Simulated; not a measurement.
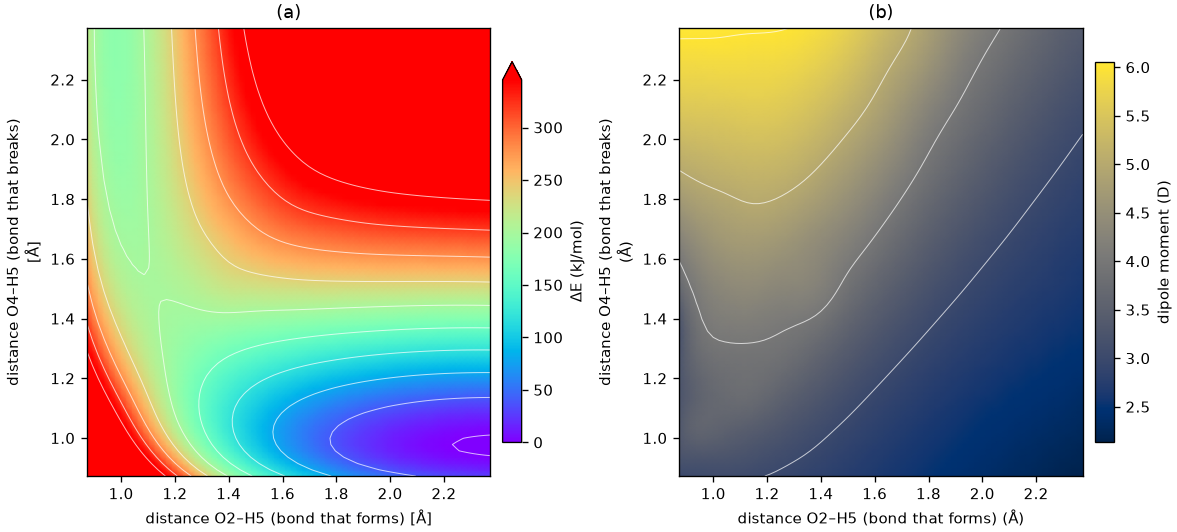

The reacting system CH4BFO2 (fragments CH₄BFO₂ where the first distance is long, BFO + CH₄O where the second is long). 
- First axis: distance O2–H5 (bond that forms). Second axis: distance O4–H5 (bond that breaks).
- Relaxed at each point: all other coordinates.
- Grid: 13 × 13 points.
- Points are written as (first, second).
- Energies are in kJ/mol, from the lowest grid point.
- The reference is spin-restricted, so regions where a bond is pulled apart into radicals lie too high.
- The calculation used an electronic-structure code, RKS PBE-D4/def2-SVP.

Panel (a) is the energy; panel (b) is the computed dipole moment, in D.

Drawn: a smooth colour map with a few white contour lines, one colour for all values above the top of the scale. Between grid points the surface is interpolated.

Q: How does the dipole moment vary over the map, and what is it at the lowest grid point?

A: Leaving out the highest fifth of the energies, it runs from 2.13 D at (2.373 Å, 0.873 Å) to 6.06 D at (0.940 Å, 2.373 Å). At the lowest grid point, (2.373 Å, 0.940 Å), it is 2.19 D. That point lies on the edge of the scan.

The run behind this (9 atoms in its input) needed 21 min of wall time on one thread of Intel Xeon 6975P-C (Granite Rapids). Command: `dft run input.yaml --threads 1 --pin off --max-ram 2560MiB --backend cpu --events-out ev --progress --plain --runs-dir out`. The host was shared with other jobs. The program was a development build.
